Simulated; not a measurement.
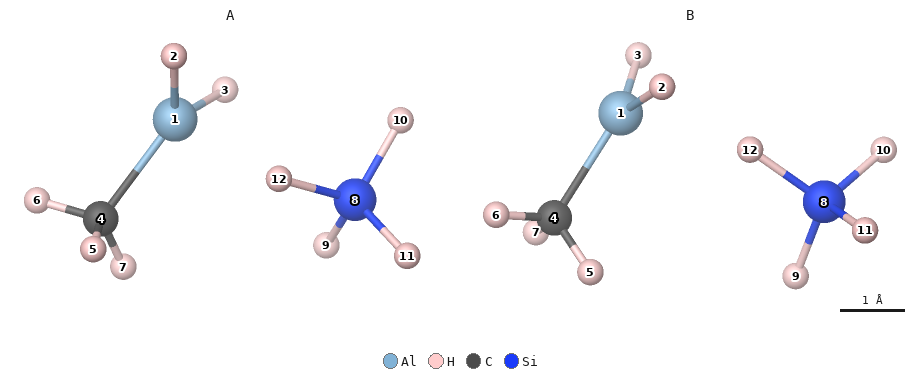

Two geometries of CH$_{9}$AlSi, drawn at one scale. One is the start of a relaxation, the other its converged end. A ball-and-stick model, seen face on.

All numbers below come from an electronic-structure code, RKS PBE0-D4/6-31G*. Set-up: no spin polarisation; force threshold 0.03 eV/Å; at most 50 steps.

Question: Which of the two is the end point?

Answer: Structure A is the relaxed one. The run was meant to prepare an end point of a later path (reaction) calculation, from a guessed geometry; whether the relaxed structure still is that end point isn't judged here. After 20 accepted moves (23 points after the start) the energy has fallen by 6.50 kcal/mol. The largest force component goes from 0.67 to 0.0083 eV/Å. The line search rejected the trial steps at points 4, 15, 22 of the run, counted from 0. The forces were under the threshold at step 16 (counted from 0), but the run went on from there. The atom that moves furthest after the best rigid fit is H7 (1.05 Å). Largest moves by element: H 1.05 Å, Al 0.27 Å, Si 0.24 Å, C 0.19 Å. Some distances before and after: Al1–Si8 3.514 → 3.118 Å, Al1–H12 2.201 → 2.037 Å, Al1–H2 1.567 → 1.599 Å, Si8–H12 1.484 → 1.512 Å. Bond angles that change, for instance: H9–Si8–H10 109.8° → 112.8°, H11–Si8–H12 107.0° → 104.1°. Among other motions, groups turn about Al1–C4 by about 20°. Cost: 80 s on 1 thread of Arm Neoverse V1, with other jobs on the host, peak memory 0.15 GiB.
